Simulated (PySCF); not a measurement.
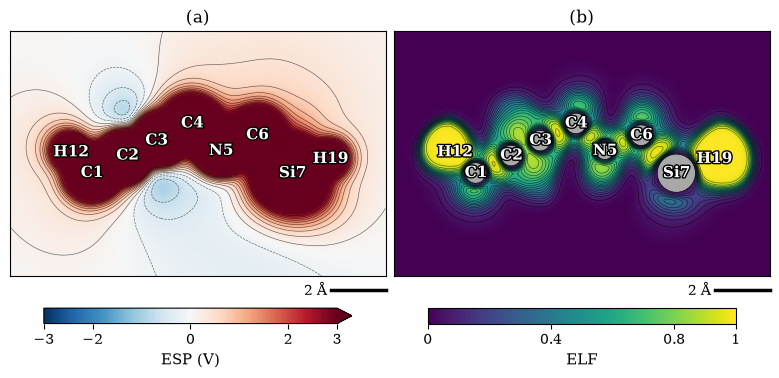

*C6H10N2Si (SMILES CC#CCNC[SiH2]C#N). (a) molecular electrostatic potential; (b) electron localisation function on the plane of atoms C3, C4 and N5. Grey discs cover the atomic cores in the ELF map.*

Geometry: GFN2-xTB.

The calculation used PBE0/pcSseg-1, SCF density, gas phase, non-relativistic (PySCF 2.14.0).

```xyz
19

C     4.1643    0.1759    0.6004
C     2.8499   -0.0269    0.0313
C     1.7719   -0.2136   -0.4578
C     0.4473   -0.3981   -1.0212
N    -0.5752   -0.2697    0.0089
C    -1.9248   -0.3556   -0.5155
Si   -3.1616   -0.3199    0.9328
C    -2.9692    1.3712    1.7092
N    -2.8304    2.4124    2.1674
H     4.3537   -0.5658    1.3761
H     4.2317    1.1715    1.0382
H     4.9240    0.0785   -0.1750
H     0.3053    0.3282   -1.8460
H     0.3692   -1.4080   -1.4444
H    -0.4433    0.6077    0.5045
H    -2.0111   -1.3108   -1.0441
H    -2.1459    0.4310   -1.2599
H    -2.8189   -1.3005    1.9586
H    -4.5469   -0.3984    0.4592
```

Q: What does the map show?

A: The plane passes through C, N, Si and H nuclei.
C–C (1.20 Å): the ELF peaks at about 0.85 between the atoms (a multiple bond).
C–H (1.09 Å): the ELF climbs to about 1 towards the hydrogen, as it does in any bond to H (an ordinary covalent bond to hydrogen).
Si–H (1.47 Å): the ELF climbs to about 1 towards the hydrogen.
Outside the dense part of the molecule the potential is most negative (−0.9 V) near C3.

Timing: the PBE0/pcSseg-1 NMR shielding run behind this (19 atoms in its input) took 54 s of wall time on one thread of Arm Neoverse V1, with a peak memory of 0.93 GiB. The host was shared with other jobs, which can slow a run.
